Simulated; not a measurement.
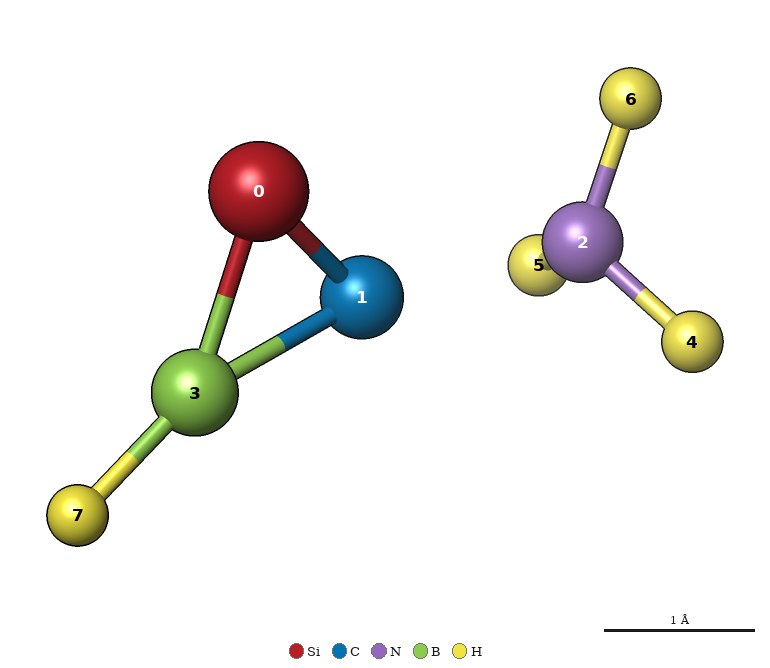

The picture shows the input geometry. Atoms are numbered from 0, in the order of the input.

The calculation was set up as follows.

```yaml
crystal:
  periodic: [false, false, false]
  atoms:
    - {symbol: Si, position_ang: [1.589443, -0.614579, 0.451078]}
    - {symbol: C, position_ang: [0.320817, -0.371227, 0.203618]}
    - {symbol: N, position_ang: [-0.597179, 1.071290, -0.553614]}
    - {symbol: B, position_ang: [0.673570, -1.637770, 0.820286]}
    - {symbol: H, position_ang: [-1.106088, 0.714954, -1.362587]}
    - {symbol: H, position_ang: [-1.257092, 1.410082, 0.146482]}
    - {symbol: H, position_ang: [0.049644, 1.810237, -0.829255]}
    - {symbol: H, position_ang: [0.564543, -2.710283, 1.298499]}
basis:
  gaussian: {orbitals: def2-SVP}
hamiltonian: {xc: pbe, dispersion: d4}
relax: {f_tol: 0.03, max_steps: 250}
```

It was started with:

```sh
dft run in.yaml --threads 2 --pin off --events-out ev --progress --plain --max-ram 4352MiB
```

Result (its end):

```
912 factors; their error is unknown
mean field -11129.55640943 eV, -409.0036541623 hartree, gradient 2.2e-5 eV, S^2 0.000000; 1 other end points of the search recorded, 0 dependent functions left out
the calculation of the forces begins
reference -11129.55644404 eV, -409.0036554340 hartree; 18, 18 occupied and 62, 62 virtual orbitals, 912 factors
Total energy: -11129.72005267 eV, -409.0096679405 hartree
Atom 0 at     2.222284    -0.396992     0.419644 Å, force     0.001844     0.001164     0.000841 eV/Å
Atom 1 at     0.466386    -0.143861     0.117184 Å, force    -0.000688    -0.004854     0.002260 eV/Å
Atom 2 at    -0.527005     0.843147    -0.441482 Å, force    -0.001439     0.001891    -0.001990 eV/Å
Atom 3 at     0.509086    -1.456475     0.720203 Å, force    -0.001576     0.002051    -0.003267 eV/Å
Atom 4 at    -1.070580     0.432475    -1.225176 Å, force    -0.000480     0.001145     0.000358 eV/Å
Atom 5 at    -1.222053     1.129867     0.274820 Å, force     0.002258    -0.001996    -0.000160 eV/Å
Atom 6 at    -0.063657     1.707746    -0.796225 Å, force    -0.000256    -0.000488     0.000624 eV/Å
Atom 7 at    -0.076802    -2.443204     1.105538 Å, force     0.000338     0.001088     0.001334 eV/Å
Dipole moment:    -1.193972     0.955103    -0.564327 e Å
```

Timing: the calculation behind this (8 atoms in its input) took 18 s on 2 threads of Arm Neoverse V2. The host was shared, and the program was a development build.
